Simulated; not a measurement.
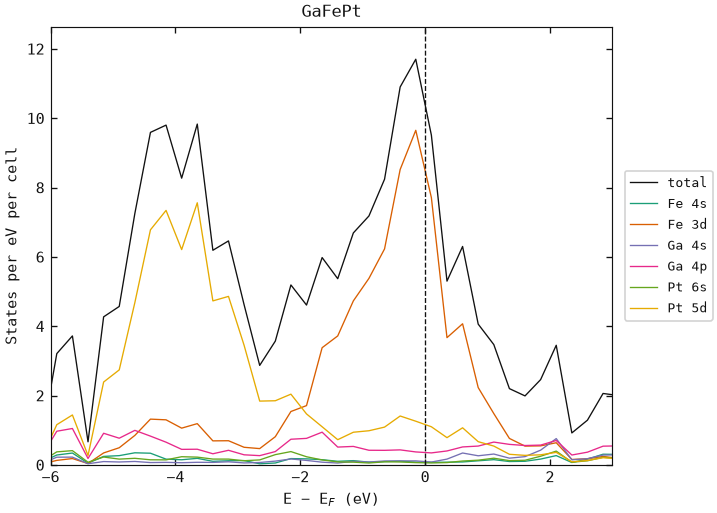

Density of states. Energies are counted from the Fermi level. The partial curves are projected on Löwdin-orthogonalised atomic shells.

System: GaFePt (defect cell), 6 atoms in the cell.

```cif
data_structure
_symmetry_space_group_name_H-M 'P 1'
_symmetry_Int_Tables_number 1
_cell_length_a 4.2374
_cell_length_b 4.4503
_cell_length_c 5.6377
_cell_angle_alpha 89.902
_cell_angle_beta 90.551
_cell_angle_gamma 121.134
_cell_volume 91.00
loop_
_atom_site_label
_atom_site_type_symbol
_atom_site_fract_x
_atom_site_fract_y
_atom_site_fract_z
_atom_site_occupancy
Ga1 Ga 0.33582 0.64172 0.73211 1
Fe1 Fe 0.66210 0.38271 0.21422 1
Pt1 Pt 0.26738 0.66082 0.24244 1
Pt2 Pt 0.69625 0.31996 0.70506 1
Fe2 Fe 0.02341 0.02769 0.00240 1
Ga2 Ga 0.02424 0.03300 0.53749 1
```

DFT with PBE, PAW plane waves, no spin polarisation, 5×5×3 k mesh, 420 eV cutoff, Fermi-Dirac smearing of 0.1 eV.

### Metal or insulator, and how many states lie at the Fermi level?

It is a metal. The density of states at the Fermi level is about 11 per eV and cell (mean within 0.25 eV), or 1.8 per atom.

### Where is the centre of the Fe 3d band?

Over the range shown, the centre of the Fe 3d weight lies 0.8 eV below the Fermi level, and about 70 % of the shell is filled.

### What carries the states at the Fermi level?

By projected weight, the states within 0.3 eV of the Fermi level are Fe 3d (85 %).

The run has no spin polarisation, so a magnetic state may lie lower. The atoms aren't at rest in this cell (largest force 3.3 eV/Å), so the relaxed material can differ. Spin-orbit coupling is left out, which matters for Pt.

Time and hardware: the run behind this (6 atoms in its input) took 28 s on 2 threads (processor not recorded). The program was a development build.
